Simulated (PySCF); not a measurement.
**Single-point calculation, with input and output: AgH**

AgH, SMILES [AgH], computed with revPBE/def2-TZVPP, RKS, core potentials def2-svp (PySCF 2.14.0).

A bond length was changed on purpose from its optimised value.

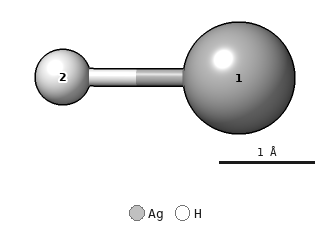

Figure 1. The structure (ball-and-stick view, seen on its broad side; atoms are numbered from 1 in the order of the input). Sticks mark near contacts. Bond lengths as drawn: Ag–H 1.86 Å.

Input file (job.py):
```python
from pyscf import gto, dft

system = gto.M(
    atom=[
    ('Ag', (0.000000, 0.000000, -0.242700)),
    ('H', (0.000000, 0.000000, 1.618100)),
],
    max_memory=1860,
    verbose=3,
    spin=0,
    charge=0,
    ecp={'Ag': 'def2-svp'},
    basis='def2-tzvpp',
)

mf = dft.RKS(system, xc='revpbe')
mf.conv_tol = 1e-10
mf.grids.level = 5
mf.kernel()
if not mf.converged:
    mf = mf.newton().run(mf.mo_coeff, mf.mo_occ)

e_final = mf.e_tot
print('E = %.10f Eh' % e_final)
```

Machine: 1 thread of Arm Neoverse V1, 24 GiB of memory available, shared host.

Launched with:
```bash
OMP_NUM_THREADS=1 python job.py
```

What the program printed:
```
converged SCF energy = -147.615369619103
E = -147.6153696191 Eh
```

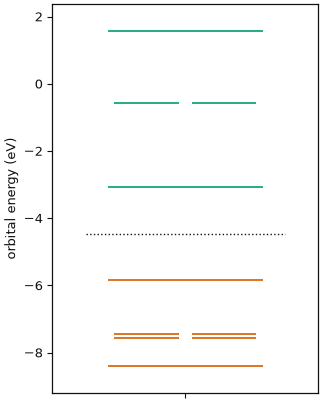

Figure 2. Orbital energies near the frontier; the dotted line parts filled from empty levels, and levels within 0.02 eV of each other stand side by side. Highest filled −5.83 eV, lowest empty −3.08 eV, 2.75 eV apart.

Key numbers:

- outcome: converged
- total energy: −147.615370 hartree
- basis functions: 70
- HOMO: −5.83 eV
- LUMO: −3.08 eV
- dipole moment: 2.68 D
- wall time: 4.2 s
- peak memory: 0.33 GiB
